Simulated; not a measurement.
# HfRu: one candidate structure, part 2 of 3

Where does HfRu go from the start given, AuCd (B19) type (Pmma, No. 51)?

DFT PBE, scalar-relativistic, plane waves, PAW. The steps go on from the part before.

### 3 Coarse relaxation

Input file input.yaml:

```yaml
crystal:
  lattice:
    - [4.6347177968, 0.0, 0.0]
    - [0.0, 3.0670926596, 0.0]
    - [0.0, 0.0, 4.7320858177]
  atoms:
    - { symbol: Hf, position: [0.75, 0.0, 0.687] }
    - { symbol: Hf, position: [0.25, 0.0, 0.313] }
    - { symbol: Ru, position: [0.75, 0.5, 0.188] }
    - { symbol: Ru, position: [0.25, 0.5, 0.812] }
basis:
  ecutwfc: 420
kpoints:
  mp_grid: { grid: [4, 6, 4] }
hamiltonian:
  xc: pbe
scf:
  occupations: { method: gaussian, width: 0.1 }
  lower_state_search: "off"
output:
  forces: true
  stress: true
  eigenvalues: true
relax:
  adjacent_minimum: "off"
  f_tol: 0.04
  max_steps: 70
  cell: { stress_tol: 0.4 }
```

The run is started by

```
$ dft run input.yaml --threads 1 --pin off --max-ram 2560MiB --backend cpu --events-out ev --progress --plain --runs-dir out
```

Standard output:

```text
Warning: RAYON_NUM_THREADS=1 ignored (pool sized by the plan → 1); use --threads N
Engine: dft, x86_64-unknown-linux-gnu
Pseudopotentials: kind: paw
Pseudopotential: Hf, paw, valence charge 26, recommended cutoff 420 eV (normal), Hf.paw
Pseudopotential: Ru, paw, valence charge 16, recommended cutoff 420 eV (normal), Ru.paw
Functional definition: PBE
  parameter kappa = 0.804
  parameter beta = 0.06672455060314922
  exchange = pbe_x(kappa = kappa, mu = beta*pi^2/3)
  correlation = pbe_c(beta = beta)
Crystal: 4 atoms, lattice volume = 67.267 Å³
Basis set: ecut = 420 eV, 1295 PW (Γ), exchange–correlation on 64×48×64 points (8 copies of the dense FFT grid, shifted against one another)
Bands: 51, of which v1, the nominal top of the filled ones, is band 42 counted from 1 (41 counted from 0)
Symmetry: 8 space group operations
Space group: Pmma (ITA 51), of the structure as read, at distance tolerance 4.1e-5 Å
k-points: 36 of 96
Non-local potential: Hf, projectors of the file, l = 0: 3, l = 1: 2, l = 2: 2, l = 3: 3
Non-local potential: Ru, projectors of the file, l = 0: 3, l = 1: 2, l = 2: 2, l = 3: 1
PAW form: soft (Blöchl's): semilocal exchange-correlation on the pseudo side does not see the compensation charge
PAW one-centre angular grid: Hf, 590 points (default); XC on 64 Gauss nodes
PAW one-centre angular grid: Ru, 590 points (default); XC on 64 Gauss nodes
Initial density: superposition of atomic densities (neutral atoms: chi_scale 0, normalization atom), corrected by the library's trained network
Initial wavefunctions: pseudopotential atomic-orbital guess
Functional: x = pbe(κ = 0.804, μ = 0.2195149727645171), c = pbe(β = 0.06672455060314922)
SCF iter   1: F=—  HF=-43201.691510 eV  |F-HF|=—  |Δ(HF+E_count)|=         —  Δρ=9.21e-3  dr2=8.53e-2  ethr=1.77e-3  ⟨swp⟩=5.5  Hψ=5519  notcnv=0
preconditioner: auto → Resta (q_TF=auto, 2.831 Å⁻¹)  ε∞=7.2  [insulator: Δε(μ)=0.108 eV  Ē_g=14.515 eV  σ=0.100 eV  W_gap=0.56  n_scr=30 (ndim 8)  ℏωp=36.2 eV  f_vac=0.000  D(μ)=1.76/eV (n_scr^D=10)  ε∞_Penn≈7.2]
SCF iter   2: F=—  HF=-43201.685061 eV  |F-HF|=—  |Δ(HF+E_count)|=   6.45e-3  Δρ=4.28e-3  dr2=1.82e-2  ethr=1.02e-4  ⟨swp⟩=1.1  Hψ=2128  notcnv=0
SCF iter   3: F=—  HF=-43201.683134 eV  |F-HF|=—  |Δ(HF+E_count)|=   1.93e-3  Δρ=7.37e-4  dr2=3.30e-4  ethr=2.17e-5  ⟨swp⟩=2.0  Hψ=2014  notcnv=0
SCF iter   4: F=—  HF=-43201.683103 eV  |F-HF|=—  |Δ(HF+E_count)|=   3.09e-5  Δρ=1.14e-4  dr2=5.17e-6  ethr=3.93e-7  ⟨swp⟩=2.1  Hψ=3152  notcnv=0
SCF iter   5: F=—  HF=-43201.683172 eV  |F-HF|=—  |Δ(HF+E_count)|=   6.95e-5  Δρ=2.95e-5  dr2=6.75e-7  ethr=6.16e-9  ⟨swp⟩=2.1  Hψ=2480  notcnv=0
SCF iter   6: F=-43201.683172 eV  HF=-43201.683172 eV  |F-HF|=1.57e-8  |Δ(HF+E_count)|=   3.79e-8  Δρ=4.86e-6  dr2=1.19e-8  ethr=1.19e-10  ⟨swp⟩=8.2  Hψ=7670  notcnv=0
SCF 1 converged in 6 iterations: F = -43201.683172 eV  dr2 = 1.19e-8
relax step   1: F+E_penalty+E_count = -43201.68317233 eV  Δ(F+E_penalty+E_count) = +0.000e0 eV  max|allowed force component| = 1.983e0 eV/Å  Δτ_max = 0.0000 Å  P = +5.935 GPa  Ω = 67.267 Å³  (6 SCF iters, dr2 threshold 1.00e-7 eV, accepted)
Crystal: 4 atoms, lattice volume = 70.087 Å³
Basis set: ecut = 420 eV, 1403 PW (Γ), exchange–correlation on 64×48×64 points (8 copies of the dense FFT grid, shifted against one another)
Initial density: handed on by an earlier stage of this run
Initial wavefunctions: those handed on with the density
iter 1 solved again at ethr=3.04e-3 eV; its pass at ethr=3.10e-3 eV (dr2=2.56e0 eV) is discarded
SCF iter   1: F=—  HF=-43203.335810 eV  |F-HF|=—  |Δ(HF+E_count)|=         —  Δρ=4.10e-2  dr2=2.58e0  ethr=3.04e-3  ⟨swp⟩=1.0  Hψ=9407  notcnv=0
preconditioner: auto → Resta (q_TF=auto, 2.812 Å⁻¹)  ε∞=7.0  [insulator: Δε(μ)=0.128 eV  Ē_g=14.534 eV  σ=0.100 eV  W_gap=0.62  n_scr=30 (ndim 8)  ℏωp=35.5 eV  f_vac=0.000  D(μ)=1.55/eV (n_scr^D=10)  ε∞_Penn≈7.0]
SCF iter   2: F=—  HF=-43202.826045 eV  |F-HF|=—  |Δ(HF+E_count)|=   5.10e-1  Δρ=2.01e-2  dr2=4.88e-1  ethr=3.04e-3  ⟨swp⟩=3.0  Hψ=2721  notcnv=0
SCF iter   3: F=—  HF=-43202.723465 eV  |F-HF|=—  |Δ(HF+E_count)|=   1.03e-1  Δρ=4.50e-3  dr2=6.50e-3  ethr=5.81e-4  ⟨swp⟩=3.0  Hψ=2946  notcnv=0  defer=17
SCF iter   4: F=—  HF=-43202.725529 eV  |F-HF|=—  |Δ(HF+E_count)|=   2.06e-3  Δρ=1.22e-3  dr2=1.08e-3  ethr=7.74e-6  ⟨swp⟩=2.5  Hψ=3781  notcnv=0  defer=17
SCF iter   5: F=—  HF=-43202.723529 eV  |F-HF|=—  |Δ(HF+E_count)|=   2.00e-3  Δρ=5.17e-4  dr2=1.43e-4  ethr=1.29e-6  ⟨swp⟩=3.1  Hψ=3682  notcnv=0  defer=17
SCF iter   6: F=—  HF=-43202.723569 eV  |F-HF|=—  |Δ(HF+E_count)|=   3.96e-5  Δρ=1.29e-4  dr2=1.03e-5  ethr=1.70e-7  ⟨swp⟩=2.0  Hψ=3239  notcnv=0  defer=17
SCF iter   7: F=-43202.723568 eV  HF=-43202.723568 eV  |F-HF|=7.77e-8  |Δ(HF+E_count)|=   5.18e-7  Δρ=2.53e-5  dr2=2.91e-7  ethr=4.76e-10  ⟨swp⟩=7.4  Hψ=10380  notcnv=0
SCF 2 converged in 7 iterations: F = -43202.723568 eV  dr2 = 2.91e-7
relax step   2: F+E_penalty+E_count = -43202.72356795 eV  Δ(F+E_penalty+E_count) = -1.040e0 eV  max|allowed force component| = 1.267e0 eV/Å  Δτ_max = 0.1980 Å  P = -3.041 GPa  Ω = 70.087 Å³  energy of the carried Pulay correction = -1.188e-3 eV  (7 SCF iters, dr2 threshold 4.00e-7 eV, accepted)
Crystal: 4 atoms, lattice volume = 69.058 Å³
Basis set: ecut = 420 eV, 1359 PW (Γ), exchange–correlation on 64×48×64 points (8 copies of the dense FFT grid, shifted against one another)
iter 1 solved again at ethr=2.80e-3 eV; its pass at ethr=3.10e-3 eV (dr2=2.35e0 eV) is discarded
SCF iter   1: F=—  HF=-43203.503196 eV  |F-HF|=—  |Δ(HF+E_count)|=         —  Δρ=5.28e-2  dr2=2.36e0  ethr=2.80e-3  ⟨swp⟩=1.0  Hψ=10150  notcnv=0
preconditioner: auto → Kerker (q_TF=auto, 2.819 Å⁻¹)  [metal: Δε(μ)=0.032 eV  Ē_g=14.646 eV  σ=0.100 eV  W_gap=0.18  n_scr=30 (ndim 8)  ℏωp=35.7 eV  f_vac=0.000  D(μ)=1.41/eV (n_scr^D=6)]
SCF iter   2: F=—  HF=-43203.131520 eV  |F-HF|=—  |Δ(HF+E_count)|=   3.72e-1  Δρ=2.94e-2  dr2=8.33e-1  ethr=2.80e-3  ⟨swp⟩=3.0  Hψ=2238  notcnv=0
SCF iter   3: F=—  HF=-43202.992313 eV  |F-HF|=—  |Δ(HF+E_count)|=   1.39e-1  Δρ=7.74e-3  dr2=2.35e-2  ethr=9.92e-4  ⟨swp⟩=3.1  Hψ=3701  notcnv=0  defer=9
SCF iter   4: F=—  HF=-43202.992981 eV  |F-HF|=—  |Δ(HF+E_count)|=   6.68e-4  Δρ=2.34e-3  dr2=4.28e-3  ethr=2.80e-5  ⟨swp⟩=2.3  Hψ=3714  notcnv=0  defer=9
SCF iter   5: F=—  HF=-43202.987914 eV  |F-HF|=—  |Δ(HF+E_count)|=   5.07e-3  Δρ=1.51e-3  dr2=2.39e-3  ethr=5.09e-6  ⟨swp⟩=3.0  Hψ=3722  notcnv=0  defer=9
SCF iter   6: F=—  HF=-43202.987468 eV  |F-HF|=—  |Δ(HF+E_count)|=   4.46e-4  Δρ=3.81e-4  dr2=7.26e-5  ethr=2.85e-6  ⟨swp⟩=2.8  Hψ=3086  notcnv=0  defer=9
SCF iter   7: F=—  HF=-43202.987523 eV  |F-HF|=—  |Δ(HF+E_count)|=   5.46e-5  Δρ=1.11e-4  dr2=1.28e-5  ethr=8.64e-8  ⟨swp⟩=2.2  Hψ=2997  notcnv=0  defer=9
SCF iter   8: F=-43202.987520 eV  HF=-43202.987520 eV  |F-HF|=3.30e-8  |Δ(HF+E_count)|=   2.63e-6  Δρ=2.26e-5  dr2=2.39e-7  ethr=4.76e-10  ⟨swp⟩=8.3  Hψ=11726  notcnv=0
SCF 3 converged in 8 iterations: F = -43202.987520 eV  dr2 = 2.39e-7
relax step   3: F+E_penalty+E_count = -43202.98752001 eV  Δ(F+E_penalty+E_count) = -2.640e-1 eV  max|allowed force component| = 1.272e0 eV/Å  Δτ_max = 0.1936 Å  P = -0.217 GPa  Ω = 69.058 Å³  energy of the carried Pulay correction = -7.603e-4 eV  (8 SCF iters, dr2 threshold 4.00e-7 eV, accepted)
Crystal: 4 atoms, lattice volume = 68.252 Å³
Basis set: ecut = 420 eV, 1347 PW (Γ), exchange–correlation on 64×48×64 points (8 copies of the dense FFT grid, shifted against one another)
iter 1 solved again at ethr=4.25e-4 eV; its pass at ethr=3.10e-3 eV (dr2=3.57e-1 eV) is discarded
SCF iter   1: F=—  HF=-43203.211093 eV  |F-HF|=—  |Δ(HF+E_count)|=         —  Δρ=1.49e-2  dr2=3.61e-1  ethr=4.25e-4  ⟨swp⟩=1.1  Hψ=9426  notcnv=0
preconditioner: auto → Kerker (q_TF=auto, 2.824 Å⁻¹)  [metal: Δε(μ)=0.027 eV  Ē_g=14.606 eV  σ=0.100 eV  W_gap=0.15  n_scr=30 (ndim 8)  ℏωp=36.0 eV  f_vac=0.000  D(μ)=2.02/eV (n_scr^D=10)]
SCF iter   2: F=—  HF=-43203.157221 eV  |F-HF|=—  |Δ(HF+E_count)|=   5.39e-2  Δρ=8.79e-3  dr2=1.48e-1  ethr=4.25e-4  ⟨swp⟩=2.0  Hψ=2146  notcnv=0
SCF iter   3: F=—  HF=-43203.125481 eV  |F-HF|=—  |Δ(HF+E_count)|=   3.17e-2  Δρ=2.06e-3  dr2=1.75e-3  ethr=1.76e-4  ⟨swp⟩=3.0  Hψ=3213  notcnv=0
SCF iter   4: F=—  HF=-43203.125035 eV  |F-HF|=—  |Δ(HF+E_count)|=   4.46e-4  Δρ=5.92e-4  dr2=6.30e-4  ethr=2.08e-6  ⟨swp⟩=2.0  Hψ=3378  notcnv=0  defer=2
SCF iter   5: F=—  HF=-43203.124916 eV  |F-HF|=—  |Δ(HF+E_count)|=   1.19e-4  Δρ=2.10e-4  dr2=3.46e-5  ethr=7.50e-7  ⟨swp⟩=2.9  Hψ=3095  notcnv=0  defer=2
SCF iter   6: F=—  HF=-43203.125026 eV  |F-HF|=—  |Δ(HF+E_count)|=   1.10e-4  Δρ=9.82e-5  dr2=6.31e-6  ethr=4.12e-8  ⟨swp⟩=2.8  Hψ=3458  notcnv=0  defer=2
SCF iter   7: F=-43203.125015 eV  HF=-43203.125015 eV  |F-HF|=1.98e-8  |Δ(HF+E_count)|=   1.12e-5  Δρ=2.72e-5  dr2=3.32e-7  ethr=4.76e-10  ⟨swp⟩=6.8  Hψ=11437  notcnv=0
the search or the solves at the SCF's close seem to have found levels that the self-consistency loop had missed (the run counts 1). By its estimate they hold under 1e-12 electrons; where the run keeps them, the occupations were computed again with them
SCF 4 converged in 7 iterations: F = -43203.125015 eV  dr2 = 3.32e-7
relax step   4: F+E_penalty+E_count = -43203.12501476 eV  Δ(F+E_penalty+E_count) = -1.375e-1 eV  max|allowed force component| = 6.234e-3 eV/Å  Δτ_max = 0.0930 Å  P = +1.413 GPa  Ω = 68.252 Å³  energy of the carried Pulay correction = -4.203e-4 eV  (7 SCF iters, dr2 threshold 4.00e-7 eV, accepted)
Crystal: 4 atoms, lattice volume = 68.710 Å³
Basis set: ecut = 420 eV, 1371 PW (Γ), exchange–correlation on 64×48×64 points (8 copies of the dense FFT grid, shifted against one another)
iter 1 solved again at ethr=6.48e-6 eV; its pass at ethr=3.10e-3 eV (dr2=5.44e-3 eV) is discarded
SCF iter   1: F=—  HF=-43203.128182 eV  |F-HF|=—  |Δ(HF+E_count)|=         —  Δρ=2.09e-3  dr2=5.40e-3  ethr=6.48e-6  ⟨swp⟩=2.0  Hψ=7611  notcnv=0
preconditioner: auto → Kerker (q_TF=auto, 2.821 Å⁻¹)  [metal: Δε(μ)=0.029 eV  Ē_g=14.563 eV  σ=0.100 eV  W_gap=0.16  n_scr=30 (ndim 8)  ℏωp=35.8 eV  f_vac=0.000  D(μ)=2.08/eV (n_scr^D=10)]
SCF iter   2: F=—  HF=-43203.127738 eV  |F-HF|=—  |Δ(HF+E_count)|=   4.44e-4  Δρ=1.05e-3  dr2=1.45e-3  ethr=6.43e-6  ⟨swp⟩=1.0  Hψ=1836  notcnv=0
SCF iter   3: F=—  HF=-43203.127575 eV  |F-HF|=—  |Δ(HF+E_count)|=   1.62e-4  Δρ=2.03e-4  dr2=4.45e-5  ethr=1.73e-6  ⟨swp⟩=2.2  Hψ=2211  notcnv=0
SCF iter   4: F=—  HF=-43203.127683 eV  |F-HF|=—  |Δ(HF+E_count)|=   1.08e-4  Δρ=1.22e-4  dr2=7.63e-6  ethr=5.30e-8  ⟨swp⟩=2.8  Hψ=4001  notcnv=0
SCF iter   5: F=—  HF=-43203.127676 eV  |F-HF|=—  |Δ(HF+E_count)|=   6.32e-6  Δρ=4.49e-5  dr2=1.28e-6  ethr=9.08e-9  ⟨swp⟩=2.5  Hψ=3293  notcnv=0
SCF iter   6: F=-43203.127676 eV  HF=-43203.127676 eV  |F-HF|=4.08e-8  |Δ(HF+E_count)|=   2.13e-7  Δρ=1.06e-5  dr2=6.81e-8  ethr=4.76e-10  ⟨swp⟩=8.2  Hψ=8612  notcnv=0
the search or the solves at the SCF's close seem to have found levels that the self-consistency loop had missed (the run counts 1). By its estimate they hold under 1e-12 electrons; where the run keeps them, the occupations were computed again with them
SCF 5 converged in 6 iterations: F = -43203.127676 eV  dr2 = 6.81e-8
relax step   5: F+E_penalty+E_count = -43203.12767618 eV  Δ(F+E_penalty+E_count) = -2.661e-3 eV  max|allowed force component| = 3.664e-4 eV/Å  Δτ_max = 0.0006 Å  P = +0.063 GPa  Ω = 68.710 Å³  energy of the carried Pulay correction = -6.139e-4 eV  (6 SCF iters, dr2 threshold 4.00e-7 eV, accepted)
Initial wavefunctions: pseudopotential atomic-orbital guess (no wavefunctions were taken with the density)
iter 1 solved again at ethr=9.89e-9 eV; its pass at ethr=3.10e-3 eV (dr2=8.31e-6 eV) is discarded
SCF iter   1: F=—  HF=-43203.128337 eV  |F-HF|=—  |Δ(HF+E_count)|=         —  Δρ=2.25e-4  dr2=1.73e-6  ethr=9.89e-9  ⟨swp⟩=3.6  Hψ=11198  notcnv=0
preconditioner: auto → Kerker (q_TF=auto, 2.821 Å⁻¹)  [metal: Δε(μ)=0.008 eV  Ē_g=14.570 eV  σ=0.100 eV  W_gap=0.04  n_scr=30 (ndim 8)  ℏωp=35.8 eV  f_vac=0.000  D(μ)=2.01/eV (n_scr^D=10)]
SCF iter   2: F=—  HF=-43203.128504 eV  |F-HF|=—  |Δ(HF+E_count)|=   1.67e-4  Δρ=1.14e-4  dr2=4.32e-7  ethr=2.06e-9  ⟨swp⟩=2.0  Hψ=2455  notcnv=0
SCF iter   3: F=—  HF=-43203.128517 eV  |F-HF|=—  |Δ(HF+E_count)|=   1.38e-5  Δρ=2.50e-5  dr2=4.17e-8  ethr=5.14e-10  ⟨swp⟩=2.2  Hψ=2941  notcnv=0
SCF iter   4: F=—  HF=-43203.128518 eV  |F-HF|=—  |Δ(HF+E_count)|=   5.77e-7  Δρ=4.83e-6  dr2=5.20e-9  ethr=4.97e-11  ⟨swp⟩=2.1  Hψ=3260  notcnv=0
iter 5 did not close the SCF: its close was put off for the readings that it lacked (scf_convergence_deferred on its scf_iter line)
SCF iter   5: F=-43203.128518 eV  HF=-43203.128518 eV  |F-HF|=4.37e-11  |Δ(HF+E_count)|=   5.94e-9  Δρ=8.01e-7  dr2=3.30e-10  ethr=6.19e-12  ⟨swp⟩=2.1  Hψ=2994  notcnv=0
SCF iter   6: F=-43203.128518 eV  HF=-43203.128518 eV  |F-HF|=1.46e-11  |Δ(HF+E_count)|=  1.75e-10  Δρ=1.68e-7  dr2=2.32e-11  ethr=1.00e-12  ⟨swp⟩=2.8  Hψ=6482  notcnv=0
SCF 6 converged in 6 iterations: F = -43203.128518 eV  dr2 = 2.32e-11
relax step   6: F+E_penalty+E_count = -43203.12851787 eV  Δ(F+E_penalty+E_count) = -8.417e-4 eV  max|allowed force component| = 3.644e-4 eV/Å  Δτ_max = 0.0000 Å  P = +0.077 GPa  Ω = 68.710 Å³  stress off target by 1.12e-1 GPa  SCF on the basis re-selected at this cell (its energy is not comparable with the rows above)  (6 SCF iters)
basis re-selected at this cell: Δ(F+E_penalty+E_count) = -8.417e-4 eV, ΔP = +0.014 GPa vs the last step (what re-selecting the basis moved, of the pressure what is left beyond the Pulay correction that the steps carried, after the strain that the cell walked since its last selection, with what the two solves' SCF thresholds leave and, on support functions, any second-order correction that the steps lacked; it is no measure of the basis error at this ecutwfc). This SCF's stress stands 1.12e-1 GPa from its target on what of the cell is left free (relax.cell.stress_tol is 4.00e-1 GPa) and its largest allowed force component is 3.64e-4 eV/Å (relax.f_tol is 4.00e-2 eV/Å): within both
SCF converged after 6 iterations
Free energy (F): -43203.128518 eV
Harris-Foulkes:  -43203.128518 eV  (|F-HF|=1.46e-11)
Internal energy: -43203.118449 eV  (E = F + TS)
E sigma→0 (E₀):  -43203.123483 eV
Entropy (-TS):   -0.010069 eV (-2.517 meV/atom)
Fermi energy:    22.403680 eV
--- Per-component energies (eV) ---
  E_band       = 56.230562
  E_kinetic    = 1879.506399
  E_local      = -12296.570887  (includes V_loc(G=0)·N_el)
  E_nonlocal   = -1799.968279
  E_hartree    = 5445.184216
  E_xc         = -983.100231
  E_vxc        = -1013.033573  (∫ρ·V_xc dr)
  E_paw        = -20779.536918  (= ΣΔE_a)
  E_vpaw       = 2395.928586  (= ΣTr[D̂ρ^β])
  E_aug_tail   = -0.000347  (compensation charges beyond the density's cutoff)
  E_ewald      = -14668.632402
  E_smearing   = -0.010069  (= −TS)
  E_closure    = 0.000000  (closes the sum)
  Σ components = -43203.128518   (vs F -43203.128518, Δ=0.00e0)
--- Forces (eV/Å), atoms counted from 1 ---
  atom   1  Hf     0.00000000     0.00000000     0.00006393
  atom   2  Hf     0.00000000     0.00000000    -0.00006393
  atom   3  Ru     0.00000000     0.00000000     0.00036437
  atom   4  Ru     0.00000000     0.00000000    -0.00036437
  max |Σ_I F_I| component: 5.42e-20 eV/Å
--- Stress (GPa, compression-positive) ---
        0.058301       0.000000       0.000000
        0.000000       0.112016       0.000000
        0.000000       0.000000       0.060920
  P = ⅓ Tr σ = 0.0771 GPa (0.771 kbar)
--- Band table (eV; the first three rows and the last of 36) ---
  k-point 0: bands = ["-50.2445", "-50.2341", "-39.6429", "-39.6145", "-20.3075", "-20.3075", "-20.2359", "-20.2282", "-20.2282", "-20.2169", "-8.4649", "-8.4648", "-8.1794", "-8.1690", "-8.1690", "-8.1320", "10.4091", "10.4091", "10.4291", "10.4297", "10.4297", "10.4384", "10.4407", "10.4407", "10.4427", "10.4427", "10.4441", "10.4537", "10.4580", "10.4598", "14.5643", "17.2371", "17.4550", "17.5405", "17.5499", "19.2515", "19.2516", "20.7404", "20.7405", "20.7668", "22.3799", "23.0910", "23.5392", "23.5395", "24.4013", "24.4366", "25.1719", "27.8593", "27.8595", "27.9040", "27.9042"]
  k-point 1: bands = ["-50.2429", "-50.2356", "-39.6391", "-39.6190", "-20.2959", "-20.2920", "-20.2398", "-20.2359", "-20.2327", "-20.2192", "-8.4398", "-8.4231", "-8.2313", "-8.2140", "-8.1759", "-8.1424", "10.4096", "10.4131", "10.4257", "10.4294", "10.4331", "10.4358", "10.4372", "10.4382", "10.4397", "10.4405", "10.4426", "10.4500", "10.4540", "10.4547", "15.2111", "17.3613", "17.8504", "17.8748", "17.9944", "19.4509", "19.7706", "20.5026", "20.6615", "20.9779", "21.0263", "21.5682", "23.5017", "24.0648", "24.2816", "24.4145", "24.5537", "25.7976", "26.0000", "26.6698", "27.8166"]
  k-point 2: bands = ["-50.2392", "-50.2392", "-39.6294", "-39.6294", "-20.2678", "-20.2678", "-20.2600", "-20.2600", "-20.2255", "-20.2255", "-8.3541", "-8.3541", "-8.3201", "-8.3201", "-8.1627", "-8.1627", "10.4154", "10.4154", "10.4226", "10.4226", "10.4329", "10.4329", "10.4365", "10.4365", "10.4409", "10.4409", "10.4434", "10.4434", "10.4484", "10.4484", "16.6840", "16.6840", "18.3617", "18.3618", "19.2316", "19.2317", "19.9572", "19.9573", "20.4343", "20.4345", "20.8863", "20.8864", "23.6218", "23.6220", "23.8967", "23.8967", "24.4690", "24.4691", "25.1342", "25.1343", "27.7650"]
  k-point 35: bands = ["-50.2343", "-50.2343", "-39.6151", "-39.6151", "-20.3124", "-20.3124", "-20.3079", "-20.3079", "-20.2095", "-20.2095", "-8.4660", "-8.4660", "-8.4653", "-8.4653", "-8.1226", "-8.1226", "10.4088", "10.4088", "10.4106", "10.4106", "10.4406", "10.4406", "10.4413", "10.4413", "10.4444", "10.4444", "10.4586", "10.4586", "10.4612", "10.4612", "17.2390", "17.2390", "17.4544", "17.4544", "19.2824", "19.2824", "19.2840", "19.2840", "22.3617", "22.3617", "23.0589", "23.0589", "23.5111", "23.5111", "23.5205", "23.5205", "25.1240", "25.1240", "27.8564", "27.8564", "27.8717"]
--- Relaxed structure (5 steps of the walk, 5 accepted, 1 SCFs on fresh bases) ---
  F+E_penalty+E_count = -43203.12851787 eV   max|allowed force component| = 3.644e-4 eV/Å   (the final SCF, on the basis selected at the relaxed cell)
  cell:  # Å, volume = 68.7098 Å³
    - [4.592564545772349, 0.0, 0.0]
    - [0.0, 3.257726681143936, 0.0]
    - [0.0, 0.0, 4.5924941081753134]
  atoms:
    - { symbol: Hf, position: [0.75, 1.4226616260173226e-35, 0.7499976613383682] }
    - { symbol: Hf, position: [0.25, -5.396302719376052e-36, 0.2500023386616318] }
    - { symbol: Ru, position: [0.75, 0.5, 0.24999344055874362] }
    - { symbol: Ru, position: [0.25, 0.5, 0.7500065594412564] }
```

Wall time 44 s (1 thread of Intel Xeon Platinum 8375C at 2.90GHz (Ice Lake), shared host); peak memory 0.48 GiB.

Relaxation path:

| step | energy from step 1 (eV/cell) | largest force component (eV/Å) | pressure (GPa) | volume (Å³) |
| --- | --- | --- | --- | --- |
| 1 | 0.0000 | 1.9829 | 5.93 | 67.27 |
| 2 | -1.0404 | 1.2665 | -3.04 | 70.09 |
| 3 | -1.3043 | 1.2718 | -0.22 | 69.06 |
| 4 | -1.4418 | 0.0062 | 1.41 | 68.25 |
| 5 | -1.4445 | 0.0004 | 0.06 | 68.71 |
| 6 | -1.4453 | 0.0004 | 0.08 | 68.71 |

Step 1 is the start. Step 6 repeats the geometry before it on a plane-wave basis chosen anew for that cell, so its energy need not be comparable with the rows above.

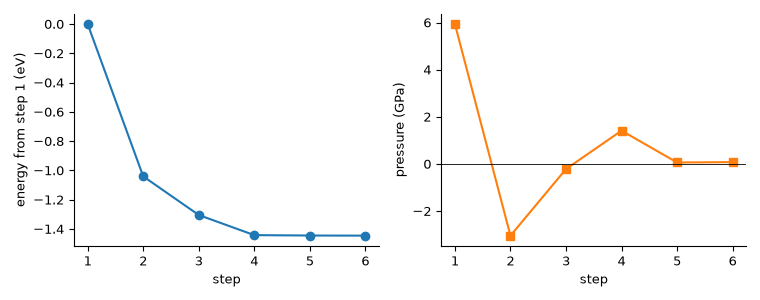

Energy and pressure along the relaxation.

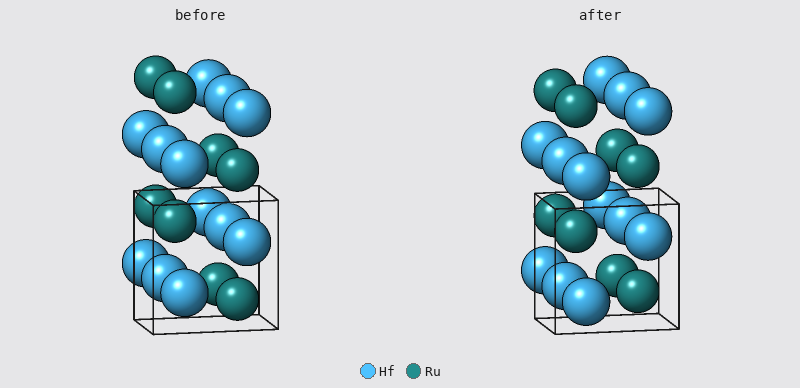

The structure before (left) and after (right) the relaxation, drawn at the same scale.

|  | before | after | change |
| --- | --- | --- | --- |
| a (Å) | 4.635 | 4.593 | -0.9 % |
| b (Å) | 3.067 | 3.258 | +6.2 % |
| c (Å) | 4.732 | 4.592 | -2.9 % |
| volume (Å³/atom) | 16.82 | 17.18 | +2.1 % |
| shortest distance (Å) | 2.816 | 2.815 | 0.0 % |
| space group (0.01 Å) | Pmma | P4/mmm | changed |

(Part 2 of 3 ends here.)
